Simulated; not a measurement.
## Run report: SiH3O4 (charge −1), molecular dynamics (part 1 of 6)

- system: SiH3O4, charge −1
- method: RKS PBE/STO-3G

It belongs to a series of runs on one base structure; here: dynamics from the last frame of an earlier run.

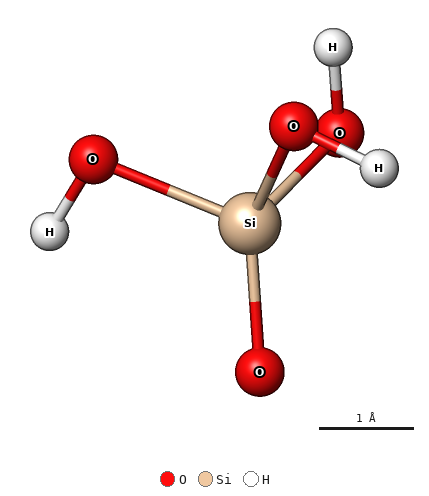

**Figure 1.** The input geometry (ball-and-stick view, seen at a tilt). Bond lengths as drawn: H–O 1.04 Å and O–Si 1.60 to 1.82 Å.

The input
```yaml
crystal:
  periodic: [false, false, false]
  atoms:
    - { symbol: O, position_ang: [-1.468392, 0.278574, 1.100624] }
    - { symbol: Si, position_ang: [-0.201609, 0.000752, 0.161945] }
    - { symbol: O, position_ang: [1.399703, 0.0065, 0.995163] }
    - { symbol: O, position_ang: [-0.015297, 1.179546, -1.206405] }
    - { symbol: O, position_ang: [0.20787, -1.421795, -0.850524] }
    - { symbol: H, position_ang: [1.143851, 0.556444, 1.842295] }
    - { symbol: H, position_ang: [0.696328, 0.637378, -1.738006] }
    - { symbol: H, position_ang: [-0.734655, -1.610815, -1.255977] }
total_charge: -1
basis:
  gaussian: { orbitals: STO-3G }
hamiltonian:
  xc: pbe
md:
  timestep: 0.5
  n_steps: 400
  ensemble: nvt_langevin
  temperature: 400.0
  initial_velocities: maxwell_boltzmann
  seed: 803885
  friction: 0.01
scf:
  lower_state_search: "off"
```

Run on 1 thread of Arm Neoverse V1, 24 GiB of memory available, shared host.

Command:
```bash
dft run input.yaml --threads 1 --pin off --max-ram 2048MiB --backend cpu --events-out ev --progress --plain --runs-dir out
```

The program's output
```
Engine: dft, aarch64-unknown-linux-gnu
Functional definition: PBE
  parameter kappa = 0.804
  parameter beta = 0.06672455060314922
  exchange = pbe_x(kappa = kappa, mu = beta*pi^2/3)
  correlation = pbe_c(beta = beta)
these checks for a lower state are left out or cut short: stability, starts, cluster_reference, orbital_swaps, neighbouring_geometries, increment
464 factors; integrals over basis functions are off by at most 7.1e-6 eV
mean field evaluation 1: about -15886.6231 eV, gradient 3.8e1 eV
mean field evaluation 2: about -15780.8876 eV, gradient 1.9e2 eV
mean field evaluation 4: about -15892.1701 eV, gradient 1.2e1 eV
mean field evaluation 8: about -15892.6051 eV, gradient 2.9e-1 eV
mean field evaluation 16: about -15892.5616 eV, gradient 1.3e-5 eV
mean field -15892.56156804 eV, -584.0408652603 hartree, gradient 3.9e-6 eV, S^2 0.000000; 0 other end points of the search recorded, 0 dependent functions left out
the calculation of the forces begins
reference -15892.56158530 eV, -584.0408658945 hartree; 25, 25 occupied and 7, 7 virtual orbitals, 464 factors
md step     0: t =     0.00 fs  T =   350.0 K  F+E_penalty+E_count = -15892.56156804 eV  E_kin = 0.361928 eV  (16 SCF iters)
these checks for a lower state are left out or cut short: stability, starts, cluster_reference, orbital_swaps, neighbouring_geometries, increment
464 factors; integrals over basis functions are off by at most 7.1e-6 eV
mean field -15892.55691042 eV, -584.0406940960 hartree, gradient 2.4e-6 eV, S^2 0.000000; 0 other end points of the search recorded, 0 dependent functions left out
the calculation of the forces begins
reference -15892.55692769 eV, -584.0406947305 hartree; 25, 25 occupied and 7, 7 virtual orbitals, 464 factors
md step     1: t =     0.50 fs  T =   327.1 K  F+E_penalty+E_count = -15892.55691042 eV  E_kin = 0.338247 eV  (20 SCF iters)
[... from here on the SCF iterations and repeated set-up lines of each step are left out, up to the last step ...]
md step     2: t =     1.00 fs  T =   297.1 K  F+E_penalty+E_count = -15892.55035746 eV  E_kin = 0.307219 eV  (20 SCF iters)
md step     3: t =     1.50 fs  T =   290.5 K  F+E_penalty+E_count = -15892.54234598 eV  E_kin = 0.300392 eV  (20 SCF iters)
md step     4: t =     2.00 fs  T =   285.5 K  F+E_penalty+E_count = -15892.53288257 eV  E_kin = 0.295236 eV  (20 SCF iters)
md step     5: t =     2.50 fs  T =   273.2 K  F+E_penalty+E_count = -15892.52418503 eV  E_kin = 0.282479 eV  (19 SCF iters)
md step     6: t =     3.00 fs  T =   261.0 K  F+E_penalty+E_count = -15892.51742190 eV  E_kin = 0.269904 eV  (21 SCF iters)
md step     7: t =     3.50 fs  T =   260.7 K  F+E_penalty+E_count = -15892.51188698 eV  E_kin = 0.269544 eV  (21 SCF iters)
md step     8: t =     4.00 fs  T =   252.3 K  F+E_penalty+E_count = -15892.50697097 eV  E_kin = 0.260861 eV  (21 SCF iters)
md step     9: t =     4.50 fs  T =   239.8 K  F+E_penalty+E_count = -15892.50145924 eV  E_kin = 0.247951 eV  (21 SCF iters)
md step    10: t =     5.00 fs  T =   239.0 K  F+E_penalty+E_count = -15892.49576267 eV  E_kin = 0.247146 eV  (21 SCF iters)
md step    11: t =     5.50 fs  T =   233.9 K  F+E_penalty+E_count = -15892.49010833 eV  E_kin = 0.241879 eV  (21 SCF iters)
md step    12: t =     6.00 fs  T =   222.3 K  F+E_penalty+E_count = -15892.48471956 eV  E_kin = 0.229893 eV  (21 SCF iters)
md step    13: t =     6.50 fs  T =   206.5 K  F+E_penalty+E_count = -15892.47963578 eV  E_kin = 0.213542 eV  (21 SCF iters)
md step    14: t =     7.00 fs  T =   203.7 K  F+E_penalty+E_count = -15892.47459371 eV  E_kin = 0.210669 eV  (21 SCF iters)
md step    15: t =     7.50 fs  T =   192.8 K  F+E_penalty+E_count = -15892.46985069 eV  E_kin = 0.199360 eV  (21 SCF iters)
md step    16: t =     8.00 fs  T =   184.9 K  F+E_penalty+E_count = -15892.46549485 eV  E_kin = 0.191195 eV  (21 SCF iters)
md step    17: t =     8.50 fs  T =   178.6 K  F+E_penalty+E_count = -15892.46152340 eV  E_kin = 0.184668 eV  (21 SCF iters)
md step    18: t =     9.00 fs  T =   175.3 K  F+E_penalty+E_count = -15892.45788672 eV  E_kin = 0.181265 eV  (21 SCF iters)
md step    19: t =     9.50 fs  T =   188.7 K  F+E_penalty+E_count = -15892.45458841 eV  E_kin = 0.195094 eV  (21 SCF iters)
md step    20: t =    10.00 fs  T =   184.1 K  F+E_penalty+E_count = -15892.45168893 eV  E_kin = 0.190362 eV  (21 SCF iters)
md step    21: t =    10.50 fs  T =   210.4 K  F+E_penalty+E_count = -15892.44996597 eV  E_kin = 0.217614 eV  (21 SCF iters)
md step    22: t =    11.00 fs  T =   211.0 K  F+E_penalty+E_count = -15892.45050751 eV  E_kin = 0.218233 eV  (21 SCF iters)
md step    23: t =    11.50 fs  T =   209.6 K  F+E_penalty+E_count = -15892.45219348 eV  E_kin = 0.216713 eV  (21 SCF iters)
md step    24: t =    12.00 fs  T =   222.3 K  F+E_penalty+E_count = -15892.45462264 eV  E_kin = 0.229903 eV  (21 SCF iters)
md step    25: t =    12.50 fs  T =   213.9 K  F+E_penalty+E_count = -15892.45716526 eV  E_kin = 0.221161 eV  (21 SCF iters)
md step    26: t =    13.00 fs  T =   213.8 K  F+E_penalty+E_count = -15892.45820548 eV  E_kin = 0.221097 eV  (21 SCF iters)
md step    27: t =    13.50 fs  T =   193.0 K  F+E_penalty+E_count = -15892.45791444 eV  E_kin = 0.199611 eV  (21 SCF iters)
md step    28: t =    14.00 fs  T =   185.2 K  F+E_penalty+E_count = -15892.45720385 eV  E_kin = 0.191562 eV  (21 SCF iters)
md step    29: t =    14.50 fs  T =   200.8 K  F+E_penalty+E_count = -15892.45710079 eV  E_kin = 0.207688 eV  (21 SCF iters)
md step    30: t =    15.00 fs  T =   217.5 K  F+E_penalty+E_count = -15892.45822577 eV  E_kin = 0.224945 eV  (21 SCF iters)
md step    31: t =    15.50 fs  T =   229.7 K  F+E_penalty+E_count = -15892.45997145 eV  E_kin = 0.237527 eV  (21 SCF iters)
md step    32: t =    16.00 fs  T =   220.2 K  F+E_penalty+E_count = -15892.46260984 eV  E_kin = 0.227702 eV  (20 SCF iters)
md step    33: t =    16.50 fs  T =   217.5 K  F+E_penalty+E_count = -15892.46550683 eV  E_kin = 0.224868 eV  (21 SCF iters)
md step    34: t =    17.00 fs  T =   231.0 K  F+E_penalty+E_count = -15892.46751639 eV  E_kin = 0.238843 eV  (20 SCF iters)
md step    35: t =    17.50 fs  T =   201.7 K  F+E_penalty+E_count = -15892.46887084 eV  E_kin = 0.208569 eV  (20 SCF iters)
md step    36: t =    18.00 fs  T =   200.7 K  F+E_penalty+E_count = -15892.46892823 eV  E_kin = 0.207511 eV  (20 SCF iters)
md step    37: t =    18.50 fs  T =   210.8 K  F+E_penalty+E_count = -15892.46683428 eV  E_kin = 0.217993 eV  (20 SCF iters)
md step    38: t =    19.00 fs  T =   197.9 K  F+E_penalty+E_count = -15892.46350864 eV  E_kin = 0.204681 eV  (20 SCF iters)
md step    39: t =    19.50 fs  T =   204.5 K  F+E_penalty+E_count = -15892.46051675 eV  E_kin = 0.211480 eV  (21 SCF iters)
md step    40: t =    20.00 fs  T =   205.4 K  F+E_penalty+E_count = -15892.45902342 eV  E_kin = 0.212366 eV  (21 SCF iters)
md step    41: t =    20.50 fs  T =   202.3 K  F+E_penalty+E_count = -15892.45898196 eV  E_kin = 0.209163 eV  (21 SCF iters)
md step    42: t =    21.00 fs  T =   191.3 K  F+E_penalty+E_count = -15892.45981119 eV  E_kin = 0.197870 eV  (21 SCF iters)
md step    43: t =    21.50 fs  T =   188.5 K  F+E_penalty+E_count = -15892.46004552 eV  E_kin = 0.194890 eV  (21 SCF iters)
md step    44: t =    22.00 fs  T =   178.7 K  F+E_penalty+E_count = -15892.45910256 eV  E_kin = 0.184779 eV  (20 SCF iters)
md step    45: t =    22.50 fs  T =   182.9 K  F+E_penalty+E_count = -15892.45770821 eV  E_kin = 0.189178 eV  (20 SCF iters)
md step    46: t =    23.00 fs  T =   195.9 K  F+E_penalty+E_count = -15892.45593308 eV  E_kin = 0.202526 eV  (20 SCF iters)
md step    47: t =    23.50 fs  T =   178.9 K  F+E_penalty+E_count = -15892.45314350 eV  E_kin = 0.185036 eV  (20 SCF iters)
md step    48: t =    24.00 fs  T =   192.9 K  F+E_penalty+E_count = -15892.45006228 eV  E_kin = 0.199492 eV  (20 SCF iters)
md step    49: t =    24.50 fs  T =   198.5 K  F+E_penalty+E_count = -15892.44768877 eV  E_kin = 0.205229 eV  (20 SCF iters)
md step    50: t =    25.00 fs  T =   190.4 K  F+E_penalty+E_count = -15892.44526691 eV  E_kin = 0.196864 eV  (21 SCF iters)
md step    51: t =    25.50 fs  T =   184.4 K  F+E_penalty+E_count = -15892.44259439 eV  E_kin = 0.190661 eV  (21 SCF iters)
md step    52: t =    26.00 fs  T =   200.1 K  F+E_penalty+E_count = -15892.44013520 eV  E_kin = 0.206891 eV  (21 SCF iters)
md step    53: t =    26.50 fs  T =   202.6 K  F+E_penalty+E_count = -15892.43663323 eV  E_kin = 0.209519 eV  (21 SCF iters)
md step    54: t =    27.00 fs  T =   200.5 K  F+E_penalty+E_count = -15892.43198265 eV  E_kin = 0.207288 eV  (20 SCF iters)
md step    55: t =    27.50 fs  T =   200.6 K  F+E_penalty+E_count = -15892.42605946 eV  E_kin = 0.207469 eV  (20 SCF iters)
md step    56: t =    28.00 fs  T =   204.4 K  F+E_penalty+E_count = -15892.41936804 eV  E_kin = 0.211342 eV  (20 SCF iters)
md step    57: t =    28.50 fs  T =   208.3 K  F+E_penalty+E_count = -15892.41321998 eV  E_kin = 0.215372 eV  (20 SCF iters)
md step    58: t =    29.00 fs  T =   190.6 K  F+E_penalty+E_count = -15892.40698659 eV  E_kin = 0.197138 eV  (20 SCF iters)
md step    59: t =    29.50 fs  T =   193.5 K  F+E_penalty+E_count = -15892.40226894 eV  E_kin = 0.200115 eV  (22 SCF iters)
md step    60: t =    30.00 fs  T =   198.9 K  F+E_penalty+E_count = -15892.39938102 eV  E_kin = 0.205689 eV  (22 SCF iters)
md step    61: t =    30.50 fs  T =   200.3 K  F+E_penalty+E_count = -15892.39623287 eV  E_kin = 0.207162 eV  (21 SCF iters)
md step    62: t =    31.00 fs  T =   186.2 K  F+E_penalty+E_count = -15892.39072523 eV  E_kin = 0.192526 eV  (21 SCF iters)
md step    63: t =    31.50 fs  T =   162.0 K  F+E_penalty+E_count = -15892.38260897 eV  E_kin = 0.167480 eV  (21 SCF iters)
md step    64: t =    32.00 fs  T =   137.3 K  F+E_penalty+E_count = -15892.37401021 eV  E_kin = 0.142000 eV  (21 SCF iters)
md step    65: t =    32.50 fs  T =   120.4 K  F+E_penalty+E_count = -15892.36758931 eV  E_kin = 0.124523 eV  (21 SCF iters)
md step    66: t =    33.00 fs  T =   112.1 K  F+E_penalty+E_count = -15892.36537918 eV  E_kin = 0.115958 eV  (21 SCF iters)
md step    67: t =    33.50 fs  T =   117.9 K  F+E_penalty+E_count = -15892.36656162 eV  E_kin = 0.121935 eV  (21 SCF iters)
md step    68: t =    34.00 fs  T =   117.2 K  F+E_penalty+E_count = -15892.36996898 eV  E_kin = 0.121175 eV  (21 SCF iters)
md step    69: t =    34.50 fs  T =   108.0 K  F+E_penalty+E_count = -15892.37424539 eV  E_kin = 0.111655 eV  (21 SCF iters)
md step    70: t =    35.00 fs  T =   113.8 K  F+E_penalty+E_count = -15892.37655360 eV  E_kin = 0.117717 eV  (21 SCF iters)
md step    71: t =    35.50 fs  T =   126.6 K  F+E_penalty+E_count = -15892.37386018 eV  E_kin = 0.130953 eV  (21 SCF iters)
md step    72: t =    36.00 fs  T =   117.7 K  F+E_penalty+E_count = -15892.36497583 eV  E_kin = 0.121702 eV  (21 SCF iters)
md step    73: t =    36.50 fs  T =    94.7 K  F+E_penalty+E_count = -15892.35416665 eV  E_kin = 0.097898 eV  (21 SCF iters)
md step    74: t =    37.00 fs  T =    83.7 K  F+E_penalty+E_count = -15892.34788440 eV  E_kin = 0.086537 eV  (15 SCF iters)
md step    75: t =    37.50 fs  T =    81.4 K  F+E_penalty+E_count = -15892.34790534 eV  E_kin = 0.084126 eV  (14 SCF iters)
md step    76: t =    38.00 fs  T =    91.1 K  F+E_penalty+E_count = -15892.35235819 eV  E_kin = 0.094204 eV  (15 SCF iters)
md step    77: t =    38.50 fs  T =   110.8 K  F+E_penalty+E_count = -15892.36037108 eV  E_kin = 0.114538 eV  (14 SCF iters)
md step    78: t =    39.00 fs  T =   126.1 K  F+E_penalty+E_count = -15892.36923364 eV  E_kin = 0.130357 eV  (14 SCF iters)
md step    79: t =    39.50 fs  T =   129.8 K  F+E_penalty+E_count = -15892.37583186 eV  E_kin = 0.134199 eV  (21 SCF iters)
md step    80: t =    40.00 fs  T =   135.9 K  F+E_penalty+E_count = -15892.37955598 eV  E_kin = 0.140486 eV  (21 SCF iters)
md step    81: t =    40.50 fs  T =   124.2 K  F+E_penalty+E_count = -15892.38040809 eV  E_kin = 0.128471 eV  (21 SCF iters)
md step    82: t =    41.00 fs  T =   131.1 K  F+E_penalty+E_count = -15892.37896613 eV  E_kin = 0.135604 eV  (15 SCF iters)
md step    83: t =    41.50 fs  T =   124.0 K  F+E_penalty+E_count = -15892.37596807 eV  E_kin = 0.128184 eV  (14 SCF iters)
md step    84: t =    42.00 fs  T =   138.2 K  F+E_penalty+E_count = -15892.37442692 eV  E_kin = 0.142950 eV  (15 SCF iters)
md step    85: t =    42.50 fs  T =   120.9 K  F+E_penalty+E_count = -15892.37717980 eV  E_kin = 0.125020 eV  (14 SCF iters)
md step    86: t =    43.00 fs  T =   135.9 K  F+E_penalty+E_count = -15892.38513897 eV  E_kin = 0.140515 eV  (14 SCF iters)
md step    87: t =    43.50 fs  T =   160.6 K  F+E_penalty+E_count = -15892.39580825 eV  E_kin = 0.166098 eV  (14 SCF iters)
md step    88: t =    44.00 fs  T =   164.0 K  F+E_penalty+E_count = -15892.40726143 eV  E_kin = 0.169553 eV  (21 SCF iters)
md step    89: t =    44.50 fs  T =   184.0 K  F+E_penalty+E_count = -15892.41872501 eV  E_kin = 0.190254 eV  (21 SCF iters)
md step    90: t =    45.00 fs  T =   205.5 K  F+E_penalty+E_count = -15892.42695644 eV  E_kin = 0.212553 eV  (21 SCF iters)
md step    91: t =    45.50 fs  T =   208.6 K  F+E_penalty+E_count = -15892.43133876 eV  E_kin = 0.215755 eV  (21 SCF iters)
md step    92: t =    46.00 fs  T =   210.5 K  F+E_penalty+E_count = -15892.43465815 eV  E_kin = 0.217676 eV  (21 SCF iters)
md step    93: t =    46.50 fs  T =   222.0 K  F+E_penalty+E_count = -15892.43907038 eV  E_kin = 0.229559 eV  (21 SCF iters)
md step    94: t =    47.00 fs  T =   223.3 K  F+E_penalty+E_count = -15892.44668731 eV  E_kin = 0.230959 eV  (21 SCF iters)
md step    95: t =    47.50 fs  T =   237.4 K  F+E_penalty+E_count = -15892.45653081 eV  E_kin = 0.245525 eV  (21 SCF iters)
md step    96: t =    48.00 fs  T =   249.1 K  F+E_penalty+E_count = -15892.46630447 eV  E_kin = 0.257576 eV  (21 SCF iters)
md step    97: t =    48.50 fs  T =   251.1 K  F+E_penalty+E_count = -15892.47363720 eV  E_kin = 0.259699 eV  (21 SCF iters)
md step    98: t =    49.00 fs  T =   239.2 K  F+E_penalty+E_count = -15892.47715243 eV  E_kin = 0.247394 eV  (21 SCF iters)
md step    99: t =    49.50 fs  T =   238.3 K  F+E_penalty+E_count = -15892.47714284 eV  E_kin = 0.246452 eV  (21 SCF iters)
md step   100: t =    50.00 fs  T =   230.2 K  F+E_penalty+E_count = -15892.47520384 eV  E_kin = 0.237995 eV  (20 SCF iters)
md step   101: t =    50.50 fs  T =   197.2 K  F+E_penalty+E_count = -15892.47353833 eV  E_kin = 0.203956 eV  (21 SCF iters)
md step   102: t =    51.00 fs  T =   182.1 K  F+E_penalty+E_count = -15892.47339019 eV  E_kin = 0.188260 eV  (22 SCF iters)
md step   103: t =    51.50 fs  T =   170.7 K  F+E_penalty+E_count = -15892.47547178 eV  E_kin = 0.176551 eV  (22 SCF iters)
md step   104: t =    52.00 fs  T =   181.8 K  F+E_penalty+E_count = -15892.47907492 eV  E_kin = 0.187984 eV  (22 SCF iters)
md step   105: t =    52.50 fs  T =   195.9 K  F+E_penalty+E_count = -15892.48192857 eV  E_kin = 0.202545 eV  (22 SCF iters)
md step   106: t =    53.00 fs  T =   188.6 K  F+E_penalty+E_count = -15892.48317519 eV  E_kin = 0.195067 eV  (22 SCF iters)
md step   107: t =    53.50 fs  T =   172.8 K  F+E_penalty+E_count = -15892.48275605 eV  E_kin = 0.178663 eV  (22 SCF iters)
md step   108: t =    54.00 fs  T =   189.4 K  F+E_penalty+E_count = -15892.47930046 eV  E_kin = 0.195864 eV  (22 SCF iters)
md step   109: t =    54.50 fs  T =   177.9 K  F+E_penalty+E_count = -15892.47223221 eV  E_kin = 0.183947 eV  (22 SCF iters)
md step   110: t =    55.00 fs  T =   166.4 K  F+E_penalty+E_count = -15892.46387243 eV  E_kin = 0.172115 eV  (22 SCF iters)
md step   111: t =    55.50 fs  T =   163.6 K  F+E_penalty+E_count = -15892.45794766 eV  E_kin = 0.169146 eV  (15 SCF iters)
md step   112: t =    56.00 fs  T =   155.4 K  F+E_penalty+E_count = -15892.45763165 eV  E_kin = 0.160709 eV  (15 SCF iters)
md step   113: t =    56.50 fs  T =   169.9 K  F+E_penalty+E_count = -15892.46277217 eV  E_kin = 0.175652 eV  (15 SCF iters)
md step   114: t =    57.00 fs  T =   162.0 K  F+E_penalty+E_count = -15892.47123640 eV  E_kin = 0.167500 eV  (22 SCF iters)
md step   115: t =    57.50 fs  T =   177.6 K  F+E_penalty+E_count = -15892.47840753 eV  E_kin = 0.183657 eV  (22 SCF iters)
md step   116: t =    58.00 fs  T =   171.9 K  F+E_penalty+E_count = -15892.48161115 eV  E_kin = 0.177772 eV  (22 SCF iters)
md step   117: t =    58.50 fs  T =   158.1 K  F+E_penalty+E_count = -15892.48146177 eV  E_kin = 0.163504 eV  (22 SCF iters)
md step   118: t =    59.00 fs  T =   148.1 K  F+E_penalty+E_count = -15892.47998752 eV  E_kin = 0.153182 eV  (22 SCF iters)
md step   119: t =    59.50 fs  T =   146.7 K  F+E_penalty+E_count = -15892.47850916 eV  E_kin = 0.151731 eV  (22 SCF iters)
md step   120: t =    60.00 fs  T =   139.4 K  F+E_penalty+E_count = -15892.47714618 eV  E_kin = 0.144137 eV  (22 SCF iters)
md step   121: t =    60.50 fs  T =   140.5 K  F+E_penalty+E_count = -15892.47646131 eV  E_kin = 0.145263 eV  (15 SCF iters)
md step   122: t =    61.00 fs  T =   147.7 K  F+E_penalty+E_count = -15892.47756460 eV  E_kin = 0.152765 eV  (15 SCF iters)
md step   123: t =    61.50 fs  T =   155.0 K  F+E_penalty+E_count = -15892.47971242 eV  E_kin = 0.160276 eV  (22 SCF iters)
md step   124: t =    62.00 fs  T =   153.5 K  F+E_penalty+E_count = -15892.48225933 eV  E_kin = 0.158681 eV  (22 SCF iters)
md step   125: t =    62.50 fs  T =   166.4 K  F+E_penalty+E_count = -15892.48465394 eV  E_kin = 0.172063 eV  (22 SCF iters)
md step   126: t =    63.00 fs  T =   172.2 K  F+E_penalty+E_count = -15892.48554056 eV  E_kin = 0.178035 eV  (22 SCF iters)
md step   127: t =    63.50 fs  T =   167.6 K  F+E_penalty+E_count = -15892.48480165 eV  E_kin = 0.173262 eV  (22 SCF iters)
md step   128: t =    64.00 fs  T =   164.0 K  F+E_penalty+E_count = -15892.48211350 eV  E_kin = 0.169594 eV  (22 SCF iters)
md step   129: t =    64.50 fs  T =   153.9 K  F+E_penalty+E_count = -15892.47722490 eV  E_kin = 0.159160 eV  (22 SCF iters)
md step   130: t =    65.00 fs  T =   149.7 K  F+E_penalty+E_count = -15892.47038979 eV  E_kin = 0.154782 eV  (22 SCF iters)
md step   131: t =    65.50 fs  T =   136.8 K  F+E_penalty+E_count = -15892.46379300 eV  E_kin = 0.141489 eV  (21 SCF iters)
md step   132: t =    66.00 fs  T =   128.6 K  F+E_penalty+E_count = -15892.46060509 eV  E_kin = 0.132953 eV  (15 SCF iters)
md step   133: t =    66.50 fs  T =   130.4 K  F+E_penalty+E_count = -15892.46085355 eV  E_kin = 0.134802 eV  (15 SCF iters)
md step   134: t =    67.00 fs  T =   139.2 K  F+E_penalty+E_count = -15892.46325777 eV  E_kin = 0.143931 eV  (15 SCF iters)
md step   135: t =    67.50 fs  T =   137.6 K  F+E_penalty+E_count = -15892.46542739 eV  E_kin = 0.142256 eV  (15 SCF iters)
md step   136: t =    68.00 fs  T =   139.2 K  F+E_penalty+E_count = -15892.46477653 eV  E_kin = 0.143984 eV  (21 SCF iters)
md step   137: t =    68.50 fs  T =   131.7 K  F+E_penalty+E_count = -15892.46129862 eV  E_kin = 0.136226 eV  (15 SCF iters)
md step   138: t =    69.00 fs  T =   130.3 K  F+E_penalty+E_count = -15892.45649648 eV  E_kin = 0.134759 eV  (15 SCF iters)
md step   139: t =    69.50 fs  T =   128.6 K  F+E_penalty+E_count = -15892.45142863 eV  E_kin = 0.132977 eV  (15 SCF iters)
md step   140: t =    70.00 fs  T =   137.4 K  F+E_penalty+E_count = -15892.44862051 eV  E_kin = 0.142071 eV  (15 SCF iters)
md step   141: t =    70.50 fs  T =   135.1 K  F+E_penalty+E_count = -15892.45037085 eV  E_kin = 0.139727 eV  (14 SCF iters)
md step   142: t =    71.00 fs  T =   140.3 K  F+E_penalty+E_count = -15892.45531515 eV  E_kin = 0.145044 eV  (14 SCF iters)
md step   143: t =    71.50 fs  T =   143.0 K  F+E_penalty+E_count = -15892.46228248 eV  E_kin = 0.147876 eV  (14 SCF iters)
md step   144: t =    72.00 fs  T =   158.1 K  F+E_penalty+E_count = -15892.47028143 eV  E_kin = 0.163525 eV  (22 SCF iters)
md step   145: t =    72.50 fs  T =   153.4 K  F+E_penalty+E_count = -15892.47594433 eV  E_kin = 0.158597 eV  (22 SCF iters)
md step   146: t =    73.00 fs  T =   158.8 K  F+E_penalty+E_count = -15892.47982183 eV  E_kin = 0.164238 eV  (22 SCF iters)
md step   147: t =    73.50 fs  T =   156.8 K  F+E_penalty+E_count = -15892.48228587 eV  E_kin = 0.162158 eV  (22 SCF iters)
md step   148: t =    74.00 fs  T =   167.4 K  F+E_penalty+E_count = -15892.48365789 eV  E_kin = 0.173060 eV  (21 SCF iters)
md step   149: t =    74.50 fs  T =   195.2 K  F+E_penalty+E_count = -15892.48407153 eV  E_kin = 0.201802 eV  (21 SCF iters)
```

Run time: the PBE/STO-3G dynamics run behind this (8 atoms in its input) took 7.5 min of wall time on one thread of Arm Neoverse V1. The machine was shared, so the time is rough. The program was a development build.
